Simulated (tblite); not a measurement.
**C$_{6}$H$_{14}$AlO (charge −1): geometry relaxation (part 1 of 2)**

- system: C$_{6}$H$_{14}$AlO, charge −1, SMILES CC[O][AlH2-][CH]1CCC1
- method: GFN2-xTB geometry optimisation, gas phase (tblite 0.8.0)

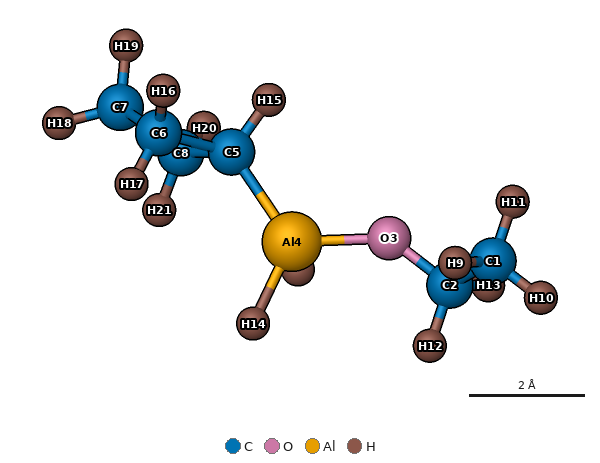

**Figure 1.** The input geometry (ball-and-stick view, seen at a tilt; atoms are numbered from 1 in the order of the input). Sticks mark near contacts. Bond lengths as drawn: Al–C 1.94 Å, Al–H 1.59 to 1.61 Å, Al–O 1.71 Å, C–C 1.53 to 1.55 Å, C–H 1.07 to 1.13 Å and C–O 1.37 Å.

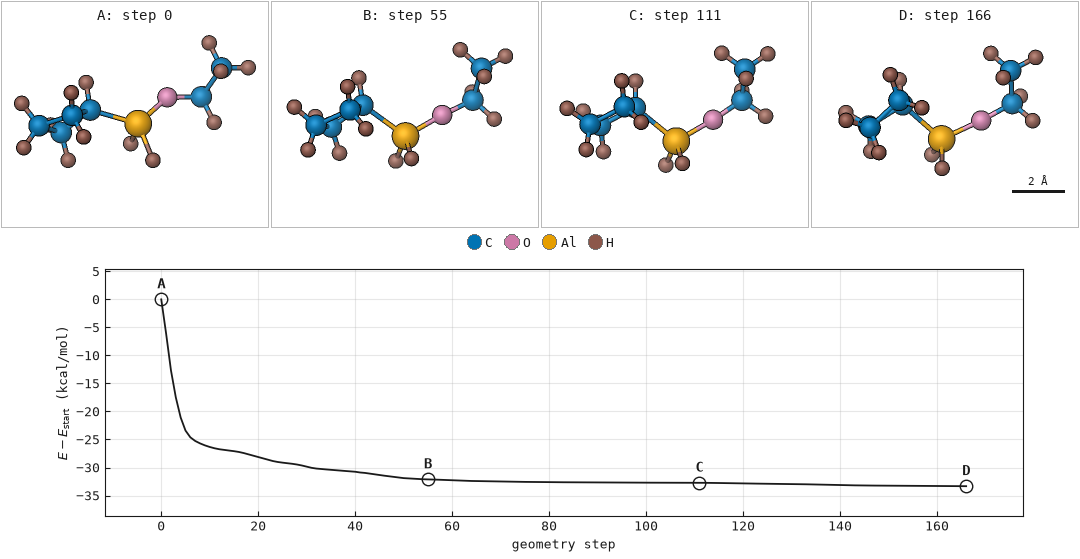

**Figure 2.** Frames of the relaxation (ball-and-stick view, seen at an oblique angle) above the curves, on which the letters mark them (steps are counted from 0).

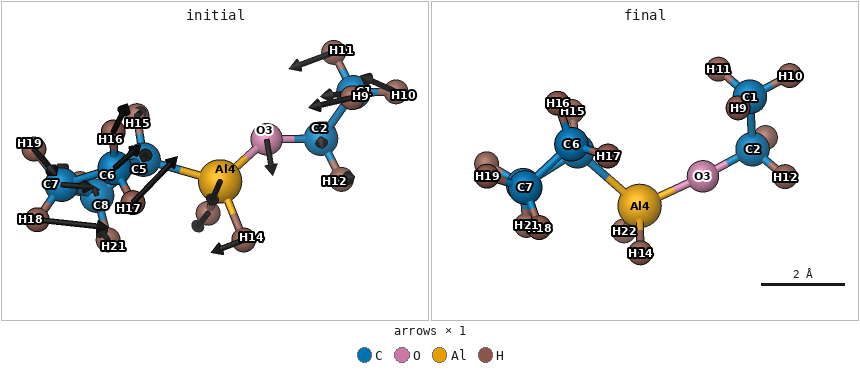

**Figure 3.** Before (left) and after (right) the relaxation, at one scale (ball-and-stick view, seen at an oblique angle). The black arrows give the displacements, at true length. The largest move after the best rigid fit is that of H18, 1.77 Å. By element the largest moves are H 1.77 Å, Al 1.05 Å, C 0.95 Å, O 0.91 Å. Among the contacts that change: Al4–C5 1.942 → 2.070 Å, C2–H13 1.067 → 1.106 Å, C7–H18 1.116 → 1.090 Å, C6–H16 1.122 → 1.097 Å. Among the angles that change: C2–O3–Al4 140.1° → 174.8°, H14–Al4–H22 85.4° → 111.9°, O3–Al4–H22 90.6° → 109.8°. After 166 geometry steps the energy has fallen by 33.3 kcal/mol. Largest force component: 2.3 eV/Å at the start, 0.007 eV/Å at the end. (Atoms are counted from 1 in the order of the input.)

These pictures come from the run below.

The input
```
{"job": {"kind": "relax", "xc": "GFN2-xTB", "basis": "xTB"}, "charge": -1, "multiplicity": 1}
C      4.036300     0.001400    -0.146200
C      2.938200    -0.804700    -0.853500
O      1.695900    -0.287100    -0.608300
Al     0.213800    -0.723800     0.124000
C     -1.307700     0.482900     0.167200
C     -2.126300     0.692800     1.460500
C     -3.407900     0.730100     0.624900
C     -2.630800     0.041200    -0.499500
H      3.881700     0.002600     0.949300
H      5.011500    -0.404500    -0.345600
H      3.984200     1.046500    -0.498100
H      2.997100    -1.871600    -0.483100
H      3.132800    -0.830000    -1.902500
H      0.157200    -2.188800     0.798800
H     -1.024700     1.487000    -0.254100
H     -1.878700     1.579800     2.102000
H     -2.084200    -0.184200     2.131800
H     -4.306100     0.212900     1.038700
H     -3.684300     1.761600     0.370600
H     -2.825900     0.366500    -1.528200
H     -2.789600    -1.050100    -0.465700
H     -0.248700    -1.461600    -1.211600
```

The first line tells a small driver script what to run in tblite; the rest is the geometry in Å.

Launch command:
```bash
OMP_NUM_THREADS=1 python <driver script> task.json out
```

What the program printed
```
step      E/eV     max force
  0    -689.44678    3.066
  1    -689.71119    2.286
  2    -689.99582    1.351
  3    -690.20488    1.523
  4    -690.36055    1.316
  5    -690.46191    0.812
  6    -690.51425    0.513
  7    -690.54229    0.395
  8    -690.56112    0.325
  9    -690.57637    0.336
 10    -690.58881    0.287
 11    -690.59890    0.226
 12    -690.60647    0.183
 13    -690.61189    0.188
 14    -690.61647    0.203
 15    -690.62128    0.206
 16    -690.62736    0.226
 17    -690.63574    0.258
 18    -690.64599    0.265
 19    -690.65642    0.299
 20    -690.66631    0.310
 21    -690.67660    0.280
 22    -690.68760    0.329
 23    -690.69748    0.296
 24    -690.70477    0.189
 25    -690.71002    0.156
 26    -690.71431    0.161
 27    -690.71891    0.158
 28    -690.72456    0.182
 29    -690.73203    0.212
 30    -690.74139    0.225
 31    -690.75012    0.215
 32    -690.75586    0.180
 33    -690.75957    0.124
 34    -690.76251    0.137
 35    -690.76565    0.143
 36    -690.76903    0.145
 37    -690.77211    0.153
 38    -690.77470    0.133
 39    -690.77733    0.150
 40    -690.78048    0.130
 41    -690.78621    0.142
 42    -690.78948    0.144
 43    -690.79491    0.165
 44    -690.80017    0.172
 45    -690.80603    0.156
 46    -690.81098    0.150
 47    -690.81570    0.153
 48    -690.82060    0.162
 49    -690.82564    0.158
 50    -690.82977    0.142
 51    -690.83208    0.132
 52    -690.83437    0.138
 53    -690.83608    0.103
 54    -690.83856    0.071
 55    -690.83954    0.082
 56    -690.84089    0.075
 57    -690.84192    0.068
 58    -690.84341    0.089
 59    -690.84510    0.106
 60    -690.84693    0.102
 61    -690.84859    0.094
 62    -690.85002    0.082
 63    -690.85110    0.072
 64    -690.85187    0.081
 65    -690.85259    0.074
 66    -690.85329    0.053
 67    -690.85431    0.056
 68    -690.85500    0.081
 69    -690.85592    0.070
 70    -690.85653    0.048
 71    -690.85699    0.047
 72    -690.85738    0.043
 73    -690.85786    0.058
 74    -690.85843    0.047
 75    -690.85898    0.045
 76    -690.85944    0.048
 77    -690.85984    0.049
 78    -690.86029    0.044
 79    -690.86077    0.040
 80    -690.86118    0.037
 81    -690.86144    0.029
 82    -690.86164    0.026
 83    -690.86184    0.030
 84    -690.86207    0.031
 85    -690.86229    0.035
 86    -690.86247    0.033
 87    -690.86266    0.030
 88    -690.86290    0.029
 89    -690.86318    0.028
 90    -690.86344    0.030
 91    -690.86363    0.030
 92    -690.86384    0.030
 93    -690.86410    0.035
 94    -690.86435    0.030
 95    -690.86453    0.026
 96    -690.86466    0.028
 97    -690.86479    0.026
 98    -690.86493    0.025
 99    -690.86503    0.020
100    -690.86509    0.017
101    -690.86513    0.015
102    -690.86516    0.010
103    -690.86519    0.014
104    -690.86523    0.014
105    -690.86527    0.016
106    -690.86532    0.017
107    -690.86539    0.026
108    -690.86550    0.036
109    -690.86564    0.036
110    -690.86580    0.023
111    -690.86597    0.031
112    -690.86617    0.039
113    -690.86649    0.052
114    -690.86698    0.066
115    -690.86763    0.064
116    -690.86832    0.070
117    -690.86899    0.067
118    -690.86962    0.067
119    -690.87005    0.093
120    -690.87083    0.065
121    -690.87143    0.037
122    -690.87209    0.066
123    -690.87243    0.037
124    -690.87288    0.035
125    -690.87382    0.048
126    -690.87411    0.051
127    -690.87428    0.073
128    -690.87461    0.036
129    -690.87493    0.034
130    -690.87546    0.062
131    -690.87608    0.069
132    -690.87674    0.060
133    -690.87757    0.060
134    -690.87830    0.088
135    -690.87909    0.113
136    -690.88006    0.075
137    -690.88077    0.059
138    -690.88164    0.061
139    -690.88267    0.088
140    -690.88324    0.092
141    -690.88436    0.078
142    -690.88499    0.091
143    -690.88577    0.054
144    -690.88639    0.040
145    -690.88693    0.037
146    -690.88719    0.034
147    -690.88748    0.051
148    -690.88775    0.040
149    -690.88800    0.029
150    -690.88816    0.030
151    -690.88833    0.034
152    -690.88856    0.043
153    -690.88882    0.040
154    -690.88913    0.034
155    -690.88950    0.035
156    -690.88990    0.055
157    -690.89028    0.054
158    -690.89062    0.041
159    -690.89095    0.045
160    -690.89130    0.037
161    -690.89159    0.032
162    -690.89181    0.031
163    -690.89199    0.031
164    -690.89213    0.027
165    -690.89222    0.019
166    -690.89226    0.009
```

Trajectory as extended XYZ (Å, eV, eV/Å), 10 of the 167 frames kept, from step=0 to step=166
```
22
Properties=species:S:1:pos:R:3:forces:R:3 step=0 energy=-689.44678
C     4.0363    0.0014   -0.1462   -0.3940   0.6170   0.3730
C     2.9382   -0.8047   -0.8535    0.0620  -0.5220   1.4950
O     1.6959   -0.2871   -0.6083    0.2210   0.1680   0.8650
Al    0.2138   -0.7238    0.1240    0.4440  -2.2710  -2.0120
C    -1.3077    0.4829    0.1672   -0.5370   1.5240   0.5810
C    -2.1263    0.6928    1.4605    0.0380   0.5830   0.8190
C    -3.4079    0.7301    0.6249   -0.1840  -0.0570   0.3180
C    -2.6308    0.0412   -0.4995   -0.1520  -0.3620  -0.1350
H     3.8817    0.0026    0.9493   -0.0680  -0.0240  -0.5540
H     5.0115   -0.4045   -0.3456    0.4250  -0.1420  -0.1730
H     3.9842    1.0465   -0.4981    0.1070  -0.4040   0.1870
H     2.9971   -1.8716   -0.4831   -0.0210   0.6290  -0.2690
H     3.1328   -0.8300   -1.9025    0.1610   0.0600  -1.0520
H     0.1572   -2.1888    0.7988    0.3280   0.4680   1.2050
H    -1.0247    1.4870   -0.2541   -0.4240  -0.3340   0.2420
H    -1.8787    1.5798    2.1020   -0.3050  -0.4020  -0.4830
H    -2.0842   -0.1842    2.1318   -0.0420   0.1850  -0.3710
H    -4.3061    0.2129    1.0387    0.4370   0.2440  -0.2480
H    -3.6843    1.7616    0.3706   -0.0180  -0.1670   0.0070
H    -2.8259    0.3665   -1.5282    0.0610   0.0460   0.1930
H    -2.7896   -1.0501   -0.4657    0.3320   0.3430  -0.0020
H    -0.2487   -1.4616   -1.2116   -0.4700  -0.1800  -0.9840
22
Properties=species:S:1:pos:R:3:forces:R:3 step=18 energy=-690.64599
C     4.0384    0.0447   -0.1119    0.0070  -0.0430  -0.0520
C     2.9712   -0.8157   -0.7979    0.0520  -0.0370  -0.1280
O     1.6800   -0.5052   -0.4713    0.0330  -0.0170  -0.0810
Al    0.0682   -0.9558   -0.2053   -0.0450  -0.1900   0.1050
C    -1.2805    0.5414    0.1780   -0.0120   0.0060   0.0350
C    -2.0945    0.7208    1.4871   -0.2580  -0.0300  -0.0160
C    -3.3862    0.7214    0.6598    0.0000  -0.0050  -0.1090
C    -2.6027    0.0799   -0.4863   -0.0480   0.0110  -0.0030
H     3.9017    0.0408    0.9661   -0.0420  -0.0880   0.0060
H     5.0075   -0.3909   -0.3616    0.0590   0.2160   0.0980
H     3.9912    1.0758   -0.4517    0.0080   0.0180  -0.0590
H     3.1802   -1.8625   -0.5288    0.0050  -0.0920   0.0200
H     3.1215   -0.7429   -1.8947   -0.0330   0.0650   0.1100
H     0.0797   -1.9780    1.0259   -0.0930  -0.0710   0.0990
H    -1.0610    1.5527   -0.1830    0.0210   0.2070  -0.1640
H    -1.9146    1.6188    2.0867    0.0670  -0.0460  -0.0070
H    -2.0463   -0.1564    2.1327    0.1110  -0.0170   0.0130
H    -4.2666    0.1790    1.0423    0.1920   0.0650   0.0140
H    -3.6969    1.7412    0.4026   -0.0080  -0.0790   0.0510
H    -2.8252    0.4080   -1.5035   -0.0110   0.1240   0.0120
H    -2.6735   -1.0082   -0.4714    0.0080  -0.0590   0.0470
H    -0.4581   -1.7100   -1.5427   -0.0130   0.0620   0.0080
22
Properties=species:S:1:pos:R:3:forces:R:3 step=37 energy=-690.77211
C     3.8985    0.0839   -0.0682    0.0160   0.0250   0.0070
C     3.0032   -0.9146   -0.8092    0.0130   0.0470  -0.0360
O     1.6962   -0.8633   -0.4048   -0.0420  -0.0200  -0.0770
Al    0.0277   -1.0294   -0.1612   -0.0310  -0.0150   0.0180
C    -1.2201    0.6163    0.0632   -0.0200  -0.0200   0.0300
C    -1.9645    0.7377    1.4188   -0.0440   0.0030   0.0750
C    -3.3062    0.6890    0.6908    0.0010  -0.0170  -0.0790
C    -2.5737    0.1509   -0.5368    0.0330   0.0070  -0.0380
H     3.7142   -0.0016    0.9996    0.0440   0.0060   0.0140
H     4.9478   -0.1222   -0.2808    0.0030   0.0150   0.0360
H     3.6706    1.1003   -0.3813   -0.0600   0.0060   0.0480
H     3.4195   -1.9293   -0.6583   -0.0980   0.0320   0.0620
H     3.0740   -0.7021   -1.8901    0.0040  -0.0320  -0.0280
H    -0.2041   -1.9173    1.1618    0.0090  -0.0160  -0.0030
H    -1.0130    1.6355   -0.3041   -0.0030  -0.0340  -0.0010
H    -1.7841    1.6153    2.0418    0.0700   0.1360  -0.0030
H    -1.8167   -0.1509    2.0323    0.0650  -0.0880   0.0110
H    -4.0974    0.0631    1.1227    0.0520  -0.0100  -0.0060
H    -3.7244    1.6842    0.5105    0.0330   0.0190   0.0360
H    -2.8682    0.5572   -1.5071   -0.0300   0.0020  -0.0110
H    -2.6108   -0.9396   -0.5867    0.0020   0.0230  -0.0250
H    -0.5347   -1.7640   -1.4817   -0.0170  -0.0690  -0.0310
```

The GFN2-xTB geometry optimisation behind this (22 atoms in its input) took 2 s of wall time on one thread of Intel Xeon 6975P-C. The host was shared, so the time is rough.
